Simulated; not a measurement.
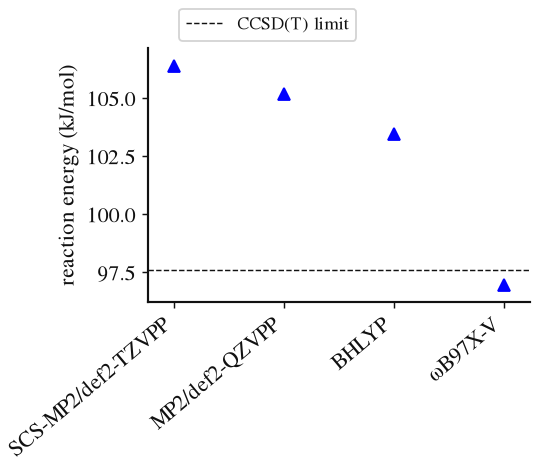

Electronic reaction energy of CH₅B₂Cl (BB(C)Cl) + BH₂Cl (BCl) → CH₆B₃Cl (BB(C)BCl) + HCl (Cl) (SMILES in brackets) at several levels (functionals in def2-TZVPP unless a basis is named), isolated molecules at PBE0-D4 triple-zeta geometries, minima by their frequencies, no zero-point or thermal terms. The line is frozen-core CCSD(T) at the basis limit (MP2 extrapolated from triple and quadruple zeta, plus CCSD(T) less MP2 in a smaller set). No dispersion term is added to BHLYP. The distance of SCS-MP2/def2-TZVPP and MP2/def2-QZVPP to the limit includes basis error.

**What do zero-point energy and temperature add?**

Zero-point change −4.7 kJ/mol; at 298.15 K and 1 bar the CCSD(T) limit plus thermal terms gives an enthalpy of reaction of 95.3 and a free energy of 98.9 kJ/mol (harmonic PBE0-D4 modes, ideal gas).

**Which level comes closest to the line (CCSD(T) limit), and which misses most?**

Closest ωB97X-V (97.0 kJ/mol), against 97.6 kJ/mol; farthest SCS-MP2/def2-TZVPP (106.4 kJ/mol).

Caveats: one conformer of each flexible molecule.
